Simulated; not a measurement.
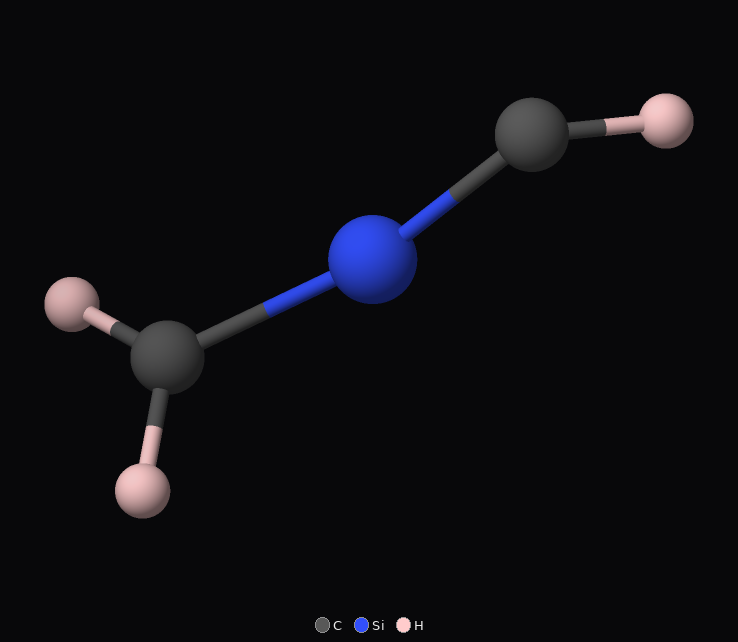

Rendered structure (ball-and-stick style).

The species has charge −1 and is a spin singlet. The computed structure is the end point of a PBE0-D4/def2-TZVPD optimisation. No frequency run is at hand to confirm it as a minimum.

Describe the molecule.

The species is C₂H₃Si⁻. SMILES: `C#[Si][CH2-]`. It has no ring. The point group is Cs. Coordination: 1 C bent; 1 Si bent; 1 C trigonal planar.

Timing: the PBE0-D4/def2-TZVPD relaxation behind this (6 atoms in its input) took 28 s of wall time on 2 threads of Arm Neoverse V1. The host was shared, and the program was a development build.
